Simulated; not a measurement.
# CoSi2/ZnS/CoSi2: the effect of an inserted layer

The clean CoSi2/ZnS/CoSi2 junction against two with a changed interface. Both electrodes are CoSi2 fluorite(111); the barrier is ZnS wurtzite(0001) (whole bilayers). In the first transport cell, after relaxation, the nearest pair of electrode and barrier is Si–S at 2.33 Å, along the normal, at the lower face and Si–Zn at 2.50 Å, along the normal, at the upper one. Added layers are forced onto the same net, whatever their own spacing. All share a net of side 3.79 Å, which strains the lower electrode by +0.0 % and the barrier by -1.6 %, against typed lattice constants near PBE's. The first steps treat the bulk electrodes alone.

Program: an electronic-structure code. Level of theory: PBE DFT, plane waves, PAW files, in the first sound run; inputs show where later runs differ. Results are calculated unless marked as measured.

## (1) The structure

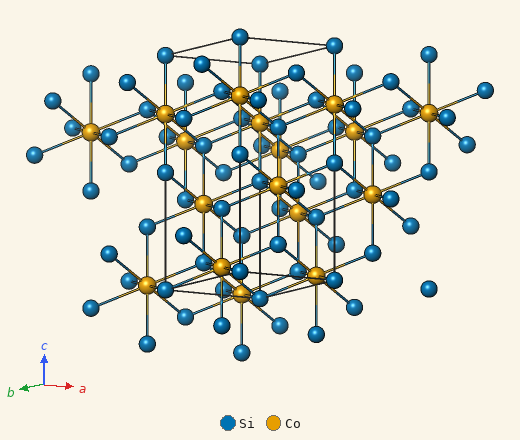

Start, viewed from a free direction; silicon blue, cobalt orange. 2×2×1 cells are drawn. Bonds to atoms that aren't drawn are left out. Some periodic images of atoms are drawn too.

## (2) Layer spacing of the electrode

The electrode is held to the junction's net and relaxed along the normal; its spacing is used for the ideal lead layers.

input.yaml

```yaml
crystal:
  lattice:
    - [3.79, 0.0, 0.0]
    - [-1.895, 3.2822362803, 0.0]
    - [0.0, 0.0, 9.283950671]
  atoms:
    - { symbol: Si, position: [0.0, 0.0, 0.0] }
    - { symbol: Co, position: [0.3333333333, 0.6666666667, 0.0833333333] }
    - { symbol: Si, position: [0.6666666667, 0.3333333333, 0.1666666667] }
    - { symbol: Si, position: [0.3333333333, 0.6666666667, 0.3333333333] }
    - { symbol: Co, position: [0.6666666667, 0.3333333333, 0.4166666667] }
    - { symbol: Si, position: [0.0, 0.0, 0.5] }
    - { symbol: Si, position: [0.6666666667, 0.3333333333, 0.6666666667] }
    - { symbol: Co, position: [0.0, 0.0, 0.75] }
    - { symbol: Si, position: [0.3333333333, 0.6666666667, 0.8333333333] }
kpoints:
  mp_grid: { grid: [12, 12, 3] }
scf:
  occupations: { method: fermi_dirac, width: 0.1 }
  max_iter: 150
hamiltonian:
  xc: pbe
relax:
  f_tol: 0.01
  max_steps: 40
  cell: { fix: [a, b, angles] }
```

Run with:

```console
> dft run input.yaml --threads 8 --pin off --max-ram 24576MiB --backend cpu --events-out ev --progress --plain --runs-dir out
```

Numbers of over 12 decimals in the logs are rounded to 6 here.

Output:

```text
Engine: dft, x86_64-unknown-linux-gnu
Pseudopotentials: kind: paw
Pseudopotential: Si, paw, valence charge 4, recommended cutoff 420 eV (normal), Si.paw
Pseudopotential: Co, paw, valence charge 17, recommended cutoff 420 eV (normal), Co.paw
Functional definition: PBE
  parameter kappa = 0.804
  parameter beta = 0.066725
  exchange = pbe_x(kappa = kappa, mu = beta*pi^2/3)
  correlation = pbe_c(beta = beta)
Crystal: 9 atoms, lattice volume = 115.489 Å³
Basis set: ecut = 420 eV, 2263 PW (Γ), exchange–correlation on 54×54×128 points (8 copies of the dense FFT grid, shifted against one another)
Bands: 47, of which v1, the nominal top of the filled ones, is band 38 counted from 1 (37 counted from 0)
Symmetry: 36 space group operations
Space group: R-3m (ITA 166), of the structure as read, at distance tolerance 4.9e-5 Å
k-points: 50 of 432
Non-local potential: Si, projectors of the file, l = 0: 2, l = 1: 2, l = 2: 2
Non-local potential: Co, projectors of the file, l = 0: 3, l = 1: 2, l = 2: 3, l = 3: 1
PAW form: soft (Blöchl's): semilocal exchange-correlation on the pseudo side does not see the compensation charge
PAW one-centre angular grid: Si, 110 points (default); XC on 64 Gauss nodes
PAW one-centre angular grid: Co, 590 points (default); XC on 64 Gauss nodes
Initial density: superposition of atomic densities (neutral atoms: chi_scale 0, normalization atom), corrected by the library's trained network
Initial wavefunctions: pseudopotential atomic-orbital guess
Functional: x = pbe(κ = 0.804, μ = 0.219515), c = pbe(β = 0.066725)
SCF iter   1: F=—  HF=-19197.599381 eV  |F-HF|=—  |Δ(HF+E_count)|=         —  Δρ=5.15e-3  dr2=3.22e-2  ethr=1.77e-3  ⟨swp⟩=7.3  Hψ=9894  notcnv=0  defer=4
preconditioner: auto → Kerker (q_TF=auto, 2.539 Å⁻¹)  [metal: Δε(μ)=0.034 eV  Ē_g=7.159 eV  σ=0.100 eV  W_gap=0.08  n_scr=36 (ndim 8)  ℏωp=24.7 eV  f_vac=0.003  D(μ)=2.88/eV (n_scr^D=24)]
SCF iter   2: F=—  HF=-19197.598562 eV  |F-HF|=—  |Δ(HF+E_count)|=   8.19e-4  Δρ=3.69e-3  dr2=1.83e-2  ethr=4.30e-5  ⟨swp⟩=1.9  Hψ=3301  notcnv=0  defer=8
SCF iter   3: F=—  HF=-19197.599625 eV  |F-HF|=—  |Δ(HF+E_count)|=   1.06e-3  Δρ=4.97e-3  dr2=1.87e-2  ethr=2.44e-5  ⟨swp⟩=2.0  Hψ=3287  notcnv=0  defer=10
SCF iter   4: F=—  HF=-19197.598278 eV  |F-HF|=—  |Δ(HF+E_count)|=   1.35e-3  Δρ=2.17e-3  dr2=3.88e-3  ethr=2.44e-5  ⟨swp⟩=1.0  Hψ=2295  notcnv=0  defer=10
SCF iter   5: F=—  HF=-19197.598058 eV  |F-HF|=—  |Δ(HF+E_count)|=   2.20e-4  Δρ=9.77e-4  dr2=7.74e-4  ethr=5.17e-6  ⟨swp⟩=1.0  Hψ=2295  notcnv=0  defer=10
SCF iter   6: F=—  HF=-19197.598007 eV  |F-HF|=—  |Δ(HF+E_count)|=   5.16e-5  Δρ=1.71e-4  dr2=2.52e-5  ethr=1.03e-6  ⟨swp⟩=1.9  Hψ=2643  notcnv=0  defer=10
SCF iter   7: F=—  HF=-19197.597964 eV  |F-HF|=—  |Δ(HF+E_count)|=   4.30e-5  Δρ=5.14e-5  dr2=2.41e-6  ethr=3.35e-8  ⟨swp⟩=2.1  Hψ=3271  notcnv=0  defer=10
SCF iter   8: F=-19197.597964 eV  HF=-19197.597964 eV  |F-HF|=5.90e-8  |Δ(HF+E_count)|=   5.06e-8  Δρ=9.17e-6  dr2=6.62e-8  ethr=1.33e-10  ⟨swp⟩=3.4  Hψ=9915  notcnv=0
SCF 1 converged in 8 iterations: F = -19197.597964 eV  dr2 = 6.62e-8
  greatest PAW one-centre occupation: 1.000 electrons in one spin orbital (limit 2), on the Co atom at site 7 (counted from 0), in its partial waves of l = 0
relax step   1: F+E_penalty+E_count = -19197.59796372 eV  Δ(F+E_penalty+E_count) = +0.000e0 eV  max|allowed force component| = 1.347e-2 eV/Å  Δτ_max = 0.0000 Å  P = +0.036 GPa  Ω = 115.489 Å³  fix = [a, b, alpha, beta, gamma]  reactions: a +0.157, b +0.157 GPa  (8 SCF iters, dr2 threshold 1.00e-7 eV, accepted)
Crystal: 9 atoms, lattice volume = 115.427 Å³
Initial density: handed on by an earlier stage of this run
Initial wavefunctions: those handed on with the density
iter 1 solved again at ethr=5.57e-9 eV; its pass at ethr=3.10e-3 eV (dr2=4.18e-6 eV) is discarded
SCF iter   1: F=—  HF=-19197.598145 eV  |F-HF|=—  |Δ(HF+E_count)|=         —  Δρ=9.08e-5  dr2=4.54e-6  ethr=5.57e-9  ⟨swp⟩=3.4  Hψ=11549  notcnv=0
preconditioner: auto → Kerker (q_TF=auto, 2.539 Å⁻¹)  [metal: Δε(μ)=0.028 eV  Ē_g=7.172 eV  σ=0.100 eV  W_gap=0.07  n_scr=36 (ndim 8)  ℏωp=24.7 eV  f_vac=0.000  D(μ)=2.85/eV (n_scr^D=24)]
SCF iter   2: F=—  HF=-19197.598101 eV  |F-HF|=—  |Δ(HF+E_count)|=   4.45e-5  Δρ=4.98e-5  dr2=1.94e-6  ethr=5.57e-9  ⟨swp⟩=1.0  Hψ=2352  notcnv=0
SCF iter   3: F=—  HF=-19197.598100 eV  |F-HF|=—  |Δ(HF+E_count)|=   1.56e-7  Δρ=1.17e-5  dr2=2.02e-7  ethr=2.58e-9  ⟨swp⟩=1.2  Hψ=2604  notcnv=0
iter 4 did not close the SCF: its close was put off for the readings that it lacked (scf_convergence_deferred on its scf_iter line)
SCF iter   4: F=-19197.598100 eV  HF=-19197.598100 eV  |F-HF|=1.69e-8  |Δ(HF+E_count)|=   5.11e-9  Δρ=5.11e-6  dr2=3.76e-8  ethr=2.70e-10  ⟨swp⟩=2.2  Hψ=3471  notcnv=0
iter 5 did not close the SCF: its close was put off for the readings that it lacked (scf_convergence_deferred on its scf_iter line)
SCF iter   5: F=-19197.598100 eV  HF=-19197.598100 eV  |F-HF|=2.39e-9  |Δ(HF+E_count)|=   7.23e-9  Δρ=3.14e-6  dr2=9.50e-9  ethr=5.01e-11  ⟨swp⟩=2.0  Hψ=3330  notcnv=0
SCF iter   6: F=-19197.598100 eV  HF=-19197.598100 eV  |F-HF|=1.06e-10  |Δ(HF+E_count)|=   1.95e-9  Δρ=8.89e-7  dr2=6.35e-10  ethr=1.27e-11  ⟨swp⟩=2.0  Hψ=6823  notcnv=0
SCF 2 converged in 6 iterations: F = -19197.598100 eV  dr2 = 6.35e-10
relax step   2: F+E_penalty+E_count = -19197.59810049 eV  Δ(F+E_penalty+E_count) = -1.368e-4 eV  max|allowed force component| = 9.292e-3 eV/Å  Δτ_max = 0.0008 Å  P = +0.133 GPa  Ω = 115.427 Å³  energy of the carried Pulay correction = +2.742e-5 eV  fix = [a, b, alpha, beta, gamma]  reactions: a +0.232, b +0.232 GPa  (6 SCF iters, dr2 threshold 1.07e-7 eV, accepted)
Crystal: 9 atoms, lattice volume = 115.377 Å³
iter 1 solved again at ethr=8.70e-9 eV; its pass at ethr=3.10e-3 eV (dr2=6.53e-6 eV) is discarded
SCF iter   1: F=—  HF=-19197.598209 eV  |F-HF|=—  |Δ(HF+E_count)|=         —  Δρ=9.63e-5  dr2=6.53e-6  ethr=8.70e-9  ⟨swp⟩=2.7  Hψ=10423  notcnv=0
preconditioner: auto → Kerker (q_TF=auto, 2.539 Å⁻¹)  [metal: Δε(μ)=0.030 eV  Ē_g=7.175 eV  σ=0.100 eV  W_gap=0.07  n_scr=36 (ndim 8)  ℏωp=24.7 eV  f_vac=0.000  D(μ)=2.85/eV (n_scr^D=24)]
SCF iter   2: F=—  HF=-19197.598164 eV  |F-HF|=—  |Δ(HF+E_count)|=   4.49e-5  Δρ=5.52e-5  dr2=2.76e-6  ethr=8.70e-9  ⟨swp⟩=1.0  Hψ=2350  notcnv=0
SCF iter   3: F=—  HF=-19197.598164 eV  |F-HF|=—  |Δ(HF+E_count)|=   3.83e-7  Δρ=1.20e-5  dr2=1.52e-7  ethr=3.68e-9  ⟨swp⟩=2.3  Hψ=3394  notcnv=0
SCF iter   4: F=—  HF=-19197.598164 eV  |F-HF|=—  |Δ(HF+E_count)|=   1.17e-8  Δρ=4.20e-6  dr2=2.95e-8  ethr=2.02e-10  ⟨swp⟩=2.1  Hψ=3559  notcnv=0
iter 5 did not close the SCF: its close was put off for the readings that it lacked (scf_convergence_deferred on its scf_iter line)
SCF iter   5: F=-19197.598164 eV  HF=-19197.598164 eV  |F-HF|=5.64e-10  |Δ(HF+E_count)|=   7.15e-9  Δρ=2.64e-6  dr2=7.14e-9  ethr=3.94e-11  ⟨swp⟩=2.0  Hψ=3265  notcnv=0
SCF iter   6: F=-19197.598164 eV  HF=-19197.598164 eV  |F-HF|=4.73e-11  |Δ(HF+E_count)|=   1.92e-9  Δρ=7.39e-7  dr2=6.04e-10  ethr=9.53e-12  ⟨swp⟩=2.6  Hψ=7732  notcnv=0
SCF 3 converged in 6 iterations: F = -19197.598164 eV  dr2 = 6.04e-10
relax step   3: F+E_penalty+E_count = -19197.59816392 eV  Δ(F+E_penalty+E_count) = -6.343e-5 eV  max|allowed force component| = 1.408e-3 eV/Å  Δτ_max = 0.0011 Å  P = +0.211 GPa  Ω = 115.377 Å³  energy of the carried Pulay correction = +4.952e-5 eV  fix = [a, b, alpha, beta, gamma]  reactions: a +0.308, b +0.308 GPa  (6 SCF iters, dr2 threshold 1.05e-8 eV, accepted)
Initial wavefunctions: pseudopotential atomic-orbital guess (no wavefunctions were taken with the density)
iter 1 solved again at ethr=4.36e-6 eV; its pass at ethr=3.10e-3 eV (dr2=3.27e-3 eV) is discarded
SCF iter   1: F=—  HF=-19197.598166 eV  |F-HF|=—  |Δ(HF+E_count)|=         —  Δρ=4.34e-6  dr2=3.81e-9  ethr=4.36e-6  ⟨swp⟩=2.9  Hψ=14726  notcnv=0
eigensolver tolerance schedule: the retry pair's looser diagonalisation over-reported the residual by 857840.59 of it (diagonalisation noise at an unbounded share of the residual, at the tolerance the schedule requests for it); recorded, not acted on — ethr = c·dr2/N_el stays at c = 1.0e-1
preconditioner: auto → Kerker (q_TF=auto, 2.539 Å⁻¹)  [metal: Δε(μ)=0.029 eV  Ē_g=7.175 eV  σ=0.100 eV  W_gap=0.07  n_scr=36 (ndim 8)  ℏωp=24.7 eV  f_vac=0.000  D(μ)=2.85/eV (n_scr^D=24)]
SCF iter   2: F=—  HF=-19197.598124 eV  |F-HF|=—  |Δ(HF+E_count)|=   4.12e-5  Δρ=1.84e-6  dr2=1.79e-9  ethr=5.08e-12  ⟨swp⟩=4.0  Hψ=6949  notcnv=0
SCF iter   3: F=—  HF=-19197.598124 eV  |F-HF|=—  |Δ(HF+E_count)|=  3.64e-11  Δρ=7.55e-7  dr2=5.57e-10  ethr=2.39e-12  ⟨swp⟩=1.6  Hψ=3414  notcnv=0
SCF iter   4: F=—  HF=-19197.598124 eV  |F-HF|=—  |Δ(HF+E_count)|=  5.09e-11  Δρ=3.94e-7  dr2=1.18e-10  ethr=1.00e-12  ⟨swp⟩=2.6  Hψ=3468  notcnv=0
iter 5 did not close the SCF: its close was put off for the readings that it lacked (scf_convergence_deferred on its scf_iter line)
SCF iter   5: F=-19197.598124 eV  HF=-19197.598124 eV  |F-HF|=7.28e-12  |Δ(HF+E_count)|=  1.46e-11  Δρ=1.43e-7  dr2=3.11e-11  ethr=1.00e-12  ⟨swp⟩=1.0  Hψ=2350  notcnv=0
iter 6 did not close the SCF: its close was put off for the readings that it lacked (scf_convergence_deferred on its scf_iter line)
SCF iter   6: F=-19197.598124 eV  HF=-19197.598124 eV  |F-HF|=0.00e0  |Δ(HF+E_count)|=  1.46e-11  Δρ=9.46e-8  dr2=7.43e-12  ethr=1.00e-12  ⟨swp⟩=1.0  Hψ=2350  notcnv=0
iter 7 did not close the SCF: its close was put off for the readings that it lacked (scf_convergence_deferred on its scf_iter line)
SCF iter   7: F=-19197.598124 eV  HF=-19197.598124 eV  |F-HF|=3.64e-12  |Δ(HF+E_count)|=  3.64e-12  Δρ=3.53e-8  dr2=1.11e-12  ethr=1.00e-12  ⟨swp⟩=1.0  Hψ=2350  notcnv=0
iter 8 did not close the SCF: its close was put off for the readings that it lacked (scf_convergence_deferred on its scf_iter line)
SCF iter   8: F=-19197.598124 eV  HF=-19197.598124 eV  |F-HF|=0.00e0  |Δ(HF+E_count)|=    0.00e0  Δρ=1.29e-8  dr2=1.37e-13  ethr=1.00e-12  ⟨swp⟩=1.0  Hψ=2350  notcnv=0
SCF iter   9: F=-19197.598124 eV  HF=-19197.598124 eV  |F-HF|=0.00e0  |Δ(HF+E_count)|=  3.64e-12  Δρ=3.93e-9  dr2=1.12e-14  ethr=1.00e-12  ⟨swp⟩=1.0  Hψ=4900  notcnv=0
SCF 4 converged in 9 iterations: F = -19197.598124 eV  dr2 = 1.12e-14
relax step   4: F+E_penalty+E_count = -19197.59812448 eV  Δ(F+E_penalty+E_count) = +3.944e-5 eV  max|allowed force component| = 1.412e-3 eV/Å  Δτ_max = 0.0000 Å  P = +0.211 GPa  Ω = 115.377 Å³  fix = [a, b, alpha, beta, gamma]  reactions: a +0.308, b +0.308 GPa  stress off target by 1.65e-2 GPa on what of the cell is left free  SCF on the basis re-selected at this cell (its energy is not comparable with the rows above)  (9 SCF iters)
basis re-selected at this cell: Δ(F+E_penalty+E_count) = +3.944e-5 eV, ΔP = -0.001 GPa vs the last step (what re-selecting the basis moved, of the pressure what is left beyond the Pulay correction that the steps carried, after the strain that the cell walked since its last selection, with what the two solves' SCF thresholds leave and, on support functions, any second-order correction that the steps lacked; it is no m [...]
SCF converged after 9 iterations
Free energy (F): -19197.598124 eV
Harris-Foulkes:  -19197.598124 eV  (|F-HF|=0.00e0)
Internal energy: -19197.500720 eV  (E = F + TS)
E sigma→0 (E₀):  -19197.549422 eV
Entropy (-TS):   -0.097404 eV (-10.823 meV/atom)
Fermi energy:    12.858933 eV
--- Per-component energies (eV) ---
  E_band       = -853.648266
  E_kinetic    = 1642.316530
  E_local      = -12292.665987  (includes V_loc(G=0)·N_el)
  E_nonlocal   = 1503.684764
  E_hartree    = 5348.254324
  E_xc         = -822.203583
  E_vxc        = -915.638006  (∫ρ·V_xc dr)
  E_paw        = -7624.287515  (= ΣΔE_a)
  E_vpaw       = -1487.854682  (= ΣTr[D̂ρ^β])
  E_aug_tail   = 0.000468  (compensation charges beyond the density's cutoff)
  E_ewald      = -6952.599721
  E_smearing   = -0.097404  (= −TS)
  E_closure    = 0.000000  (closes the sum)
  Σ components = -19197.598124   (vs F -19197.598124, Δ=0.00e0)
--- Forces (eV/Å), atoms counted from 1 ---
  atom   1  Si    -0.00000000    -0.00000000     0.00141218
  atom   2  Co     0.00000000    -0.00000000     0.00000000
  atom   3  Si     0.00000000     0.00000000    -0.00141218
  atom   4  Si     0.00000000    -0.00000000     0.00141218
  atom   5  Co    -0.00000000    -0.00000000    -0.00000000
  atom   6  Si     0.00000000     0.00000000    -0.00141218
  atom   7  Si    -0.00000000    -0.00000000     0.00141218
  atom   8  Co     0.00000000     0.00000000     0.00000000
  atom   9  Si     0.00000000     0.00000000    -0.00141218
  max |Σ_I F_I| component: 5.55e-17 eV/Å
--- Stress (GPa, compression-positive) ---
        0.307722       0.000000      -0.000000
       -0.000000       0.307722      -0.000000
        0.000000      -0.000000       0.016479
  P = ⅓ Tr σ = 0.2106 GPa (2.106 kbar)
--- Relaxed structure (3 steps of the walk, 3 accepted, 1 SCFs on fresh bases) ---
  F+E_penalty+E_count = -19197.59812448 eV   max|allowed force component| = 1.412e-3 eV/Å   (the final SCF, on the basis selected at the relaxed cell)
  cell:  # Å, volume = 115.3769 Å³
    - [3.790000, 0, 0]
    - [-1.895000, 3.282236, 0]
    - [0, 0, 9.274914]
  atoms:
    - { symbol: Si, position: [0, 0, 0.00020346] }
    - { symbol: Co, position: [0.333333, 0.666667, 0.083333] }
    - { symbol: Si, position: [0.666667, 0.333333, 0.166463] }
    - { symbol: Si, position: [0.333333, 0.666667, 0.333537] }
    - { symbol: Co, position: [0.666667, 0.333333, 0.416667] }
    - { symbol: Si, position: [0, 0, 0.499797] }
    - { symbol: Si, position: [0.666667, 0.333333, 0.666870] }
    - { symbol: Co, position: [0, 0, 0.750000] }
    - { symbol: Si, position: [0.333333, 0.666667, 0.833130] }
```

The job ended after 14 s (8 threads of Intel Xeon Platinum 8259CL at 2.50GHz (Skylake/Cascade Lake), shared host; peak memory 0.81 GiB; 99 s of CPU time).

This run has no spin polarisation, although Co can carry a moment.

Little changed from the start: no atom moved by 0.005 Å and no cell edge by 0.1 %.

Numbers from this step:

```
free energy  : -19197.5981 eV
Fermi energy : 12.86 eV
pressure     : 0.2106 GPa
```

(Part 1 of 6 ends here.)

[Logs are printed without paths, hosts, clocks, repeated set-up lines and the standing remarks that a program may print on its own settings, such as how far it seeks lower states.]

[Hosts, paths, dates, database ids (printed as entryN), source tags and the programs' standing remarks are cut or masked in the printed files.]
